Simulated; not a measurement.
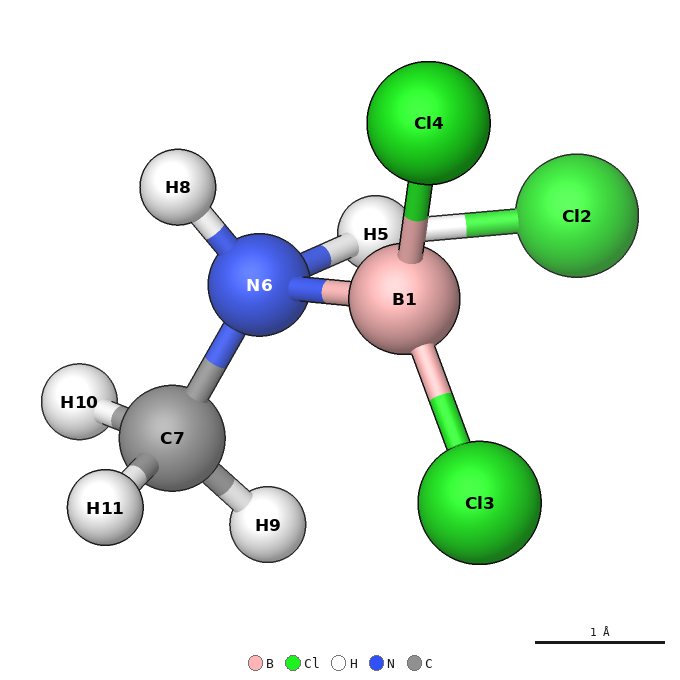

The picture comes from a calculation with the program.

The view is orthographic, and the bar gives the scale. Geometry: start.

Give an XYZ file in the frame of the picture: x to the right, y up, z towards the viewer, origin at the mean of the atomic positions.

```xyz
11
CH5BCl3N
B    0.79   0.30   0.96
Cl   2.14   0.95  -1.09
Cl   1.38  -1.28   1.40
Cl   0.98   1.67   2.04
H    0.57   0.81  -0.87
N   -0.34   0.41  -0.05
C   -1.01  -0.78  -0.54
H   -0.97   1.17   0.19
H   -0.27  -1.45  -0.99
H   -1.74  -0.50  -1.32
H   -1.54  -1.32   0.26
```

Time and hardware: the PBE0-D4/def2-SVP run behind this (11 atoms in its input) took 46 s of wall time on 8 threads of Arm Neoverse V2. The host was shared, and the program was a development build.
